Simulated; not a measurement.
# MoS2/WS2: band offsets and transmission through a thin layer, part 4 of 6

Aim: the band alignment of MoS2/WS2 and what a thin layer of the second crystal passes. The lead is MoS2 3R layers and the layer set into it WS2 3R layers, on a common net of side 3.17 Å (+0.0 % and +0.0 % against typed lattice constants near PBE's). Layer spacings come from each crystal relaxed along the normal on that net, and the joins take the mean spacing. The first steps treat the bulk crystals alone.

PBE+D3(BJ) DFT, plane waves, PAW files (the session's first sound run).

So far. Step 7 (Transmission through the layer, stack MoS2 12 / WS2 6 …): At the listed wavevectors the lead's channels close after -0.42 eV and open again at +0.38 eV (grid energies). At +0.58 eV, 0.2 eV over the upper of these grid energies, the mean transmission is 0.20, and at -0.62 eV it is 0.50. In the worse lead the potential repeats within 4.1 meV, which the program lets pass.

### 8. Transmission through the layer, stack MoS2 12 / WS2 9, barrier thickness 18.08 Å

Level of this step: PBE DFT, plane waves, PAW files; ballistic transmission by layer matching, the first crystal as both leads.

System of this step: MoS2 (12) / WS2 (9). The cell holds 21 atoms: 14 S, 4 Mo and 3 W. Its edges and angles: a = 3.170 Å, b = 3.170 Å, c = 42.050 Å, α = 87.8°, β = 92.2°, γ = 120.0°. Regions: 0: MoS2, 12 atoms (8 S and 4 Mo); 1: WS2, 9 atoms (6 S and 3 W). The structure's axis is c.

A thicker layer on the same net, with the same lead.

The input, input.yaml:

```yaml
crystal:
  lattice:
    - [3.17, 0.0, 0.0]
    - [-1.585, 2.74530053, 0.0]
    - [-1.585, 0.9151001767, 42.0102223387]
  atoms:
    - { symbol: S, position: [0.3333333333, 0.6666666667, 0.0] }
    - { symbol: Mo, position: [0.0123538566, -0.0123538566, 0.0370615697] }
    - { symbol: S, position: [0.3580546943, 0.6419453057, 0.074164083] }
    - { symbol: S, position: [0.0474493212, -0.0474493212, 0.1423479636] }
    - { symbol: Mo, position: [0.7264698444, 0.2735301556, 0.1794095333] }
    - { symbol: S, position: [0.0721706822, -0.0721706822, 0.2165120466] }
    - { symbol: S, position: [0.7615653091, 0.2384346909, 0.2846959272] }
    - { symbol: Mo, position: [0.4405858323, 0.5594141677, 0.3217574969] }
    - { symbol: S, position: [0.7862866701, 0.2137133299, 0.3588600102] }
    - { symbol: S, position: [0.4756812969, 0.5243187031, 0.4270438907] }
    - { symbol: Mo, position: [0.1547018201, -0.1547018201, 0.4641054604] }
    - { symbol: S, position: [0.5004026579, 0.4995973421, 0.5012079738] }
    - { symbol: S, position: [0.1899139716, -0.1899139716, 0.5697419148] }
    - { symbol: W, position: [0.8690168325, 0.1309831675, 0.6070504976] }
    - { symbol: S, position: [0.2147979873, -0.2147979873, 0.6443939618] }
    - { symbol: S, position: [0.9044259878, 0.0955740122, 0.7132779634] }
    - { symbol: W, position: [0.5835288487, 0.4164711513, 0.7505865461] }
    - { symbol: S, position: [0.9293100035, 0.0706899965, 0.7879300104] }
    - { symbol: S, position: [0.618938004, 0.381061996, 0.8568140119] }
    - { symbol: W, position: [0.2980408649, -0.2980408649, 0.8941225947] }
    - { symbol: S, position: [0.6438220196, 0.3561779804, 0.9314660589] }
kpoints:
  mp_grid: { grid: [12, 12, 1] }
scf:
  occupations: { method: fermi_dirac, width: 0.02585 }
  max_iter: 120
hamiltonian:
  xc: pbe
output:
  eigenvalues: true
  transmission:
    leads: [[4, 7]]
    kpoints: [[0.0, 0.0], [0.1823, 0.1849]]
    e_range: [-1.87, 2.33]
    de: 0.05
  write_potential: true
  write_density: true
  volumetric_format: npy
```

On the command line:

```sh
dft run input.yaml --threads 8 --pin off --max-ram 20480MiB --backend cpu --events-out ev --progress --plain --runs-dir out
```

Numbers of over 12 decimals in the logs are rounded to 6 here.

What it wrote:

```text
[...]
Crystal: 21 atoms, lattice volume = 365.598 Å³
Basis set: ecut = 420 eV, 7155 PW (Γ)
Bands: 112, of which v1, the nominal top of the filled ones, is band 91 counted from 1 (90 counted from 0)
Symmetry: 2 space group operations
k-points: 43 of 144 (time reversal used)
[...]
k-point 42: bands = [... 87 lower, 10.1848, 10.2412, 10.2868, 10.3204, 13.1559, 13.1713, 13.1908, 13.2102, ... 17 higher]
--- Transmission ---
  basis      : 85 plane waves across, 62 finite elements along
  points     : 2, as listed
[...]
channels       : 0.000000e0 a spin
[...]
slowest decay  : 0.1951 /Å at (0.1823, 0.1849)
  junction   : crystal 0 to crystal 0, 10.53 to 46.56 Å
    transmission   : 0.000000e0 a spin
[...]
[key lines of the parts left out:]
SCF converged after 8 iterations
Free energy (F): -63625.015920 eV
Fermi energy:    12.161977 eV
```

Wall time 36 s (8 threads of Intel Xeon at 2.70GHz, shared host); peak memory 2.6 GiB.

One spin. The transmission, mean over the listed wavevectors by energy, zero at the Fermi level:

```
energy (eV)  transmission, mean over the listed wavevectors
     -1.820                                           0.392
     -1.620                                               0
     -1.420                                           0.284
     -1.220                                           0.393
     -1.020                                           0.474
     -0.870                                           0.500
     -0.820                                           0.494
     -0.620                                           0.423
     -0.470                                           0.470
     -0.420                                               0
     -0.220                                               0
     -0.020                                               0
      0.180                                               0
      0.380                                         0.00573
      0.580                                           0.110
      0.780                                           0.487
      0.830                                           0.497
      0.980                                               0
      1.180                                               0
      1.230                                           0.155
      1.380                                               0
      1.580                                               0
      1.780                                           0.138
      1.980                                               0
      2.180                                               0
```

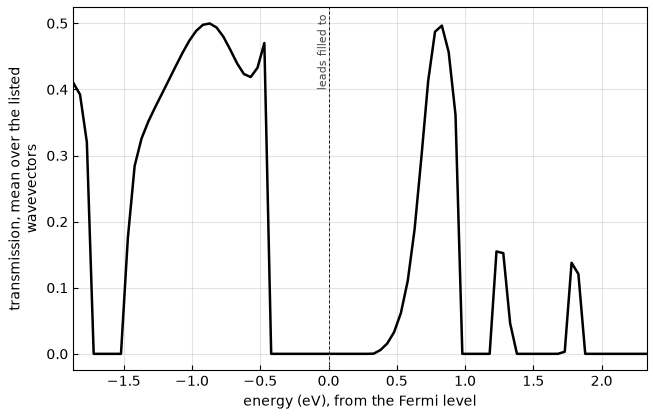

Transmission, mean over the listed wavevectors, plotted against energy.

At the listed wavevectors the lead's channels close after -0.47 eV and open again at +0.33 eV (grid energies). At +0.53 eV, 0.2 eV over the upper of these grid energies, the mean transmission is 0.062, and at -0.67 eV it is 0.44. In the worse lead the potential repeats within 5 meV, which the program lets pass.

### 9. T(E) of the stack, stack MoS2 12 / WS2 12, barrier thickness 24.11 Å

System of this step: MoS2 (12) / WS2 (12). The cell holds 24 atoms: 16 S, 4 Mo and 4 W. Cell: a = 3.170 Å, b = 3.170 Å, c = 48.075 Å, α = 91.9°, β = 88.1°, γ = 120.0°. Regions: 0: MoS2, 12 atoms (8 S and 4 Mo); 1: WS2, 12 atoms (8 S and 4 W). The structure's axis is c.

A thicker layer on the same net, with the same lead.

The input, input.yaml:

```yaml
crystal:
  lattice:
    - [3.17, 0.0, 0.0]
    - [-1.585, 2.74530053, 0.0]
    - [1.585, -0.9151001767, 48.0402036523]
  atoms:
    - { symbol: S, position: [0.3333333333, 0.6666666667, 0.0] }
    - { symbol: Mo, position: [-0.0108032069, 0.0108032069, 0.0324096208] }
    - { symbol: S, position: [0.3117149847, 0.6882850153, 0.064855046] }
    - { symbol: S, position: [-0.0414935071, 0.0414935071, 0.1244805214] }
    - { symbol: Mo, position: [0.6143699526, 0.3856300474, 0.1568901422] }
    - { symbol: S, position: [-0.0631118558, 0.0631118558, 0.1893355674] }
    - { symbol: S, position: [0.5836796524, 0.4163203476, 0.2489610428] }
    - { symbol: Mo, position: [0.2395431121, 0.7604568879, 0.2813706636] }
    - { symbol: S, position: [0.5620613037, 0.4379386963, 0.3138160888] }
    - { symbol: S, position: [0.2088528119, 0.7911471881, 0.3734415642] }
    - { symbol: Mo, position: [-0.1352837283, 0.1352837283, 0.405851185] }
    - { symbol: S, position: [0.1872344633, 0.8127655367, 0.4382966102] }
    - { symbol: S, position: [-0.1660760689, 0.1660760689, 0.4982282067] }
    - { symbol: W, position: [0.4897153881, 0.5102846119, 0.5308538356] }
    - { symbol: S, position: [-0.1878366559, 0.1878366559, 0.5635099677] }
    - { symbol: S, position: [0.4587507716, 0.5412492284, 0.6237476853] }
    - { symbol: W, position: [0.1145422286, 0.8854577714, 0.6563733142] }
    - { symbol: S, position: [0.4369901846, 0.5630098154, 0.6890294463] }
    - { symbol: S, position: [0.083577612, 0.916422388, 0.7492671639] }
    - { symbol: W, position: [-0.2606309309, 0.2606309309, 0.7818927928] }
    - { symbol: S, position: [0.061817025, 0.938182975, 0.8145489249] }
    - { symbol: S, position: [-0.2915955475, 0.2915955475, 0.8747866425] }
    - { symbol: W, position: [0.3641959095, 0.6358040905, 0.9074122714] }
    - { symbol: S, position: [-0.3133561345, 0.3133561345, 0.9400684035] }
kpoints:
  mp_grid: { grid: [12, 12, 1] }
scf:
  occupations: { method: fermi_dirac, width: 0.02585 }
  max_iter: 120
hamiltonian:
  xc: pbe
output:
  eigenvalues: true
  transmission:
    leads: [[4, 7]]
    kpoints: [[0.0, 0.0], [0.1823, 0.1849]]
    e_range: [-1.87, 2.33]
    de: 0.05
  write_potential: true
  write_density: true
  volumetric_format: npy
```

What it wrote:

```text
[...]
Crystal: 24 atoms, lattice volume = 418.075 Å³
Basis set: ecut = 420 eV, 8129 PW (Γ)
Bands: 128, of which v1, the nominal top of the filled ones, is band 104 counted from 1 (103 counted from 0)
Symmetry: 2 space group operations
k-points: 43 of 144 (time reversal used)
[...]
k-point 42: bands = [... 100 lower, 10.2238, 10.2722, 10.3186, 10.3522, 13.1871, 13.2029, 13.2225, 13.2422, ... 20 higher]
--- Transmission ---
  basis      : 85 plane waves across, 72 finite elements along
  points     : 2, as listed
[...]
channels       : 0.000000e0 a spin
[...]
slowest decay  : 0.1934 /Å at (0.1823, 0.1849)
  junction   : crystal 0 to crystal 0, 10.53 to 52.59 Å
    transmission   : 0.000000e0 a spin
[...]
[key lines of the parts left out:]
SCF converged after 8 iterations
Free energy (F): -75816.371203 eV
Fermi energy:    12.200784 eV
```

It took 39 s on 8 threads; peak memory 3.2 GiB; 4.8 min of CPU time.

At the listed wavevectors the lead's channels close after -0.47 eV and open again at +0.33 eV (grid energies). At +0.53 eV, 0.2 eV over the upper of these grid energies, the mean transmission is 0.026, and at -0.67 eV it is 0.49. In the worse lead the potential repeats within 5.7 meV, which the program lets pass.

### 10. Transmission through the layer, stack MoS2 12 / WS2 15, barrier thickness 30.14 Å

System of this step: MoS2 (12) / WS2 (15). The cell holds 27 atoms: 18 S, 4 Mo and 5 W. Cell: a = 3.170 Å, b = 3.170 Å, c = 54.070 Å, α = 90.0°, β = 90.0°, γ = 120.0°. Regions: 0: MoS2, 12 atoms (8 S and 4 Mo); 1: WS2, 15 atoms (10 S and 5 W). The structure's axis is c.

A thicker layer on the same net, with the same lead.

The input, input.yaml:

```yaml
crystal:
  lattice:
    - [3.17, 0.0, 0.0]
    - [-1.585, 2.74530053, 0.0]
    - [0.0, 0.0, 54.0701849658]
  atoms:
    - { symbol: S, position: [0.3333333333, 0.6666666667, 0.0] }
    - { symbol: Mo, position: [0.0, 0.0, 0.0287952554] }
    - { symbol: S, position: [0.3333333333, 0.6666666667, 0.0576223222] }
    - { symbol: S, position: [0.0, 0.0, 0.1105982826] }
    - { symbol: Mo, position: [0.6666666667, 0.3333333333, 0.139393538] }
    - { symbol: S, position: [0.0, 0.0, 0.1682206048] }
    - { symbol: S, position: [0.6666666667, 0.3333333333, 0.2211965653] }
    - { symbol: Mo, position: [0.3333333333, 0.6666666667, 0.2499918206] }
    - { symbol: S, position: [0.6666666667, 0.3333333333, 0.2788188875] }
    - { symbol: S, position: [0.3333333333, 0.6666666667, 0.3317948479] }
    - { symbol: Mo, position: [0.0, 0.0, 0.3605901033] }
    - { symbol: S, position: [0.3333333333, 0.6666666667, 0.3894171701] }
    - { symbol: S, position: [0.0, 0.0, 0.4426651126] }
    - { symbol: W, position: [0.6666666667, 0.3333333333, 0.4716522865] }
    - { symbol: S, position: [0.0, 0.0, 0.5006665619] }
    - { symbol: S, position: [0.6666666667, 0.3333333333, 0.5541864865] }
    - { symbol: W, position: [0.3333333333, 0.6666666667, 0.5831736604] }
    - { symbol: S, position: [0.6666666667, 0.3333333333, 0.6121879358] }
    - { symbol: S, position: [0.3333333333, 0.6666666667, 0.6657078604] }
    - { symbol: W, position: [0.0, 0.0, 0.6946950343] }
    - { symbol: S, position: [0.3333333333, 0.6666666667, 0.7237093097] }
    - { symbol: S, position: [0.0, 0.0, 0.7772292343] }
    - { symbol: W, position: [0.6666666667, 0.3333333333, 0.8062164082] }
    - { symbol: S, position: [0.0, 0.0, 0.8352306836] }
    - { symbol: S, position: [0.6666666667, 0.3333333333, 0.8887506082] }
    - { symbol: W, position: [0.3333333333, 0.6666666667, 0.9177377821] }
    - { symbol: S, position: [0.6666666667, 0.3333333333, 0.9467520575] }
kpoints:
  mp_grid: { grid: [12, 12, 1] }
scf:
  occupations: { method: fermi_dirac, width: 0.02585 }
  max_iter: 120
hamiltonian:
  xc: pbe
output:
  eigenvalues: true
  dos: { projected: true, e_range: [-5, 7], de: 0.05 }
  transmission:
    leads: [[4, 7]]
    kpoints: [[0.0, 0.0], [0.1823, 0.1849]]
    e_range: [-1.87, 2.33]
    de: 0.05
  write_potential: true
  write_density: true
  volumetric_format: npy
checkpoint:
  write: b15.run
  compress: false
  write_wavefunctions: false
```

What it wrote:

```text
[...]
Crystal: 27 atoms, lattice volume = 470.551 Å³
Basis set: ecut = 420 eV, 9181 PW (Γ)
Bands: 144, of which v1, the nominal top of the filled ones, is band 117 counted from 1 (116 counted from 0)
Symmetry: 6 space group operations
[...]
k-points: 19 of 144 (time reversal used)
[...]
k-point 18: bands = [... 113 lower, 11.1389, 11.1436, 11.1486, 11.1535, 12.6432, 12.6492, 12.6553, 12.6611, ... 23 higher]
--- Transmission ---
  basis      : 85 plane waves across, 79 finite elements along
  points     : 2, as listed
[...]
channels       : 0.000000e0 a spin
[...]
slowest decay  : 0.1925 /Å at (0.1823, 0.1849)
  junction   : crystal 0 to crystal 0, 10.53 to 58.62 Å
    transmission   : 0.000000e0 a spin
[...]
[key lines of the parts left out:]
SCF converged after 8 iterations
Free energy (F): -88007.726597 eV
Fermi energy:    12.229300 eV
```

Wall time 24 s (8 threads); peak memory 3.1 GiB; 2.9 min of CPU time.

At the listed wavevectors the lead's channels close after -0.47 eV and open again at +0.33 eV (grid energies). At +0.53 eV, 0.2 eV over the upper of these grid energies, the mean transmission is 0.011, and at -0.67 eV it is 0.44. In the worse lead the potential repeats within 6.3 meV, which the program lets pass.

### 11. The series together

Times are for 8 threads of Intel Xeon at 2.70GHz, shared host. The runs compared:

```
no.  barrier thickness (Å)  potential step in the lower lead (meV)  time  memory (GiB)
  1                   6.02                                     2.5  13 s           1.6
  2                  12.05                                     4.1  15 s           1.6
  3                  18.08                                       5  36 s           2.6
  4                  24.11                                     5.7  39 s           3.2
  5                  30.14                                     6.3  24 s           3.1
```

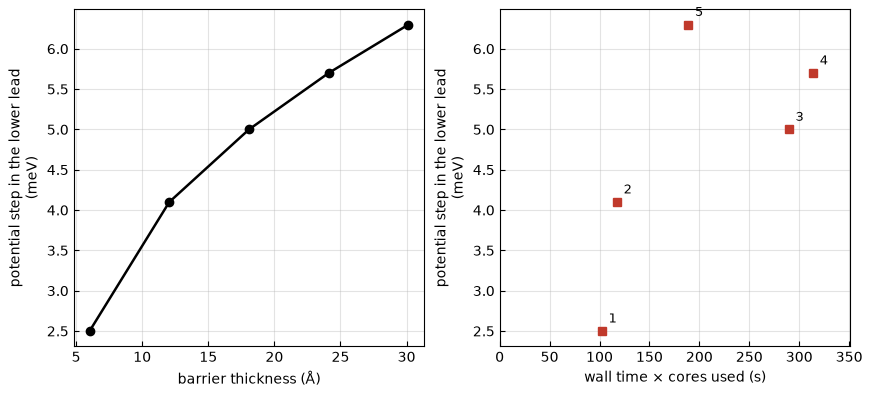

The series as plots; the last panel sets the first result against cost, with the runs numbered as in the table.

The runs together. Transmission, mean over the listed wavevectors against energy, zero at the Fermi level:

```
energy (eV)     6.02    12.05    18.08    24.11    30.14
    -1.7700    0.483    0.419    0.320    0.209    0.126
    -1.5200        0        0        0        0        0
    -1.2700    0.465    0.405    0.373    0.388    0.442
    -1.1700    0.466    0.417    0.414    0.463    0.500
    -1.0700    0.465    0.428    0.455    0.499    0.468
    -1.0200    0.464    0.434    0.474    0.497    0.449
    -0.8700    0.458    0.457    0.500    0.451    0.467
    -0.7700    0.451    0.475    0.480    0.448    0.500
    -0.6200    0.432    0.500    0.423    0.499    0.422
    -0.5200    0.402    0.469    0.433    0.386    0.498
    -0.2700        0        0        0        0        0
    -0.0200        0        0        0        0        0
     0.2300        0        0        0        0        0
     0.4800    0.294    0.107   0.0328   0.0100  0.00302
     0.7300    0.398    0.329    0.413    0.492    0.369
     0.7800    0.402    0.368    0.487    0.424    0.372
     0.8300    0.401    0.401    0.497    0.378    0.444
     0.9300    0.361    0.429    0.361    0.333    0.404
     0.9800    0.246  0.00183        0        0        0
     1.2300        0   0.0524    0.155    0.443    0.132
     1.3300    0.300    0.101   0.0462   0.0228   0.0122
     1.4800  0.00126   3.4e-5   4.7e-8  6.6e-10  8.0e-13
     1.7300  0.00662  0.00232  0.00318   2.3e-4  0.00180
     1.8800    0.167        0        0        0        0
     1.9800        0        0        0        0        0
     2.2300        0        0        0        0        0
```

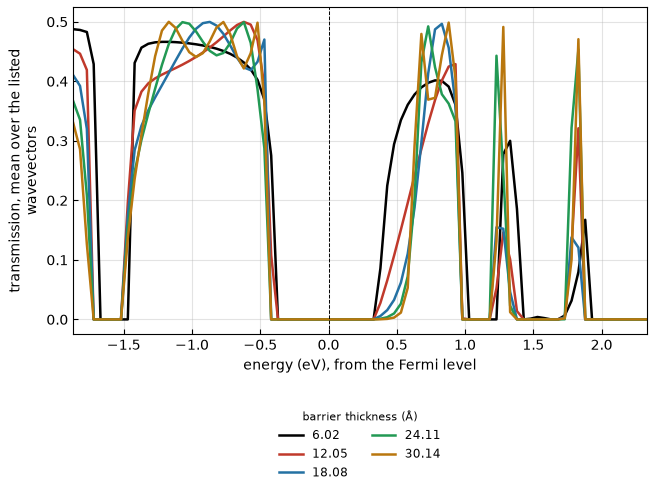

Transmission, mean over the listed wavevectors, plotted against energy.

### 12. Band offsets

This step: Band offsets by the line-up of averaged potentials, PBE DFT, plane waves, PAW files.

The middles of both crystals in the thickest stack are taken as bulk-like. The averaged potential there ties each bulk run's band edges to one scale.

The input, align.yaml:

```yaml
offset:
  left: { bulk: { run: MoS2.run }, window: [6.483, 14.462], period: 5.9801 }
  right: { bulk: { run: WS2.run }, window: [32.473, 42.518], period: 6.03 }
  interface: { run: b15.run, axis: 3 }
```

On the command line:

```sh
dft align-bands align.yaml -- --threads 8 --pin off
```

What it wrote:

```text
valence offset +0.113 eV, conduction offset +0.260 eV (right less left)
  left: levels by pbe on the potential of pbe; from 6.48 to 14.46 Å its average varies by 0.0081 eV and climbs by +0.0081; the bulk's density to 0.00 %
  right: levels by pbe on the potential of pbe; from 32.47 to 42.52 Å its average varies by 0.0080 eV and climbs by -0.0080; the bulk's density to 0.00 %
  line-up +0.0670 eV
```

The job ended after 0.14 s (8 threads).

This step gave:

```
valence-band offset                            : 0.1130 eV
conduction-band offset                         : 0.2600 eV
line-up of the mean potentials                 : 0.06697 eV
climb of the potential across the left window  : 0.008144 eV
climb of the potential across the right window : -0.008007 eV
```

The valence offset is +0.11 eV. Inside the windows the averaged potential varies by 0.0081 eV at most, within the program's limit of 0.03 eV. By hand: the valence edge lies +6.554 eV from the mean potential in the first crystal and +6.600 eV in the second, and the means differ by +0.067 eV across the join, so the offset is (+6.600) − (+6.554) + (+0.067) = +0.113 eV.

### 13. The alignment as a diagram

This step: Band alignment, PBE DFT, plane waves, PAW files.

No new run: the edges on one scale.

The band alignment (eV, zero at the valence edge of the left side):

```
            conduction bottom  valence top
MoS2 (PBE)               0.75         0.00
 WS2 (PBE)               1.01         0.11
```

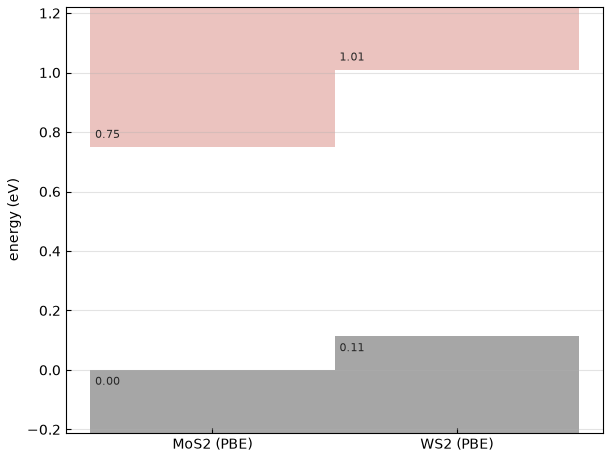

Band alignment. Shaded: valence and conduction bands.

[end of part 4 of 6]

[Logs are printed without paths, hosts, clocks, repeated set-up lines and the standing remarks that a program may print on its own settings, such as how far it seeks lower states.]

[Hosts, paths, dates, database ids (printed as entryN), source tags and the programs' standing remarks are cut or masked in the printed files.]
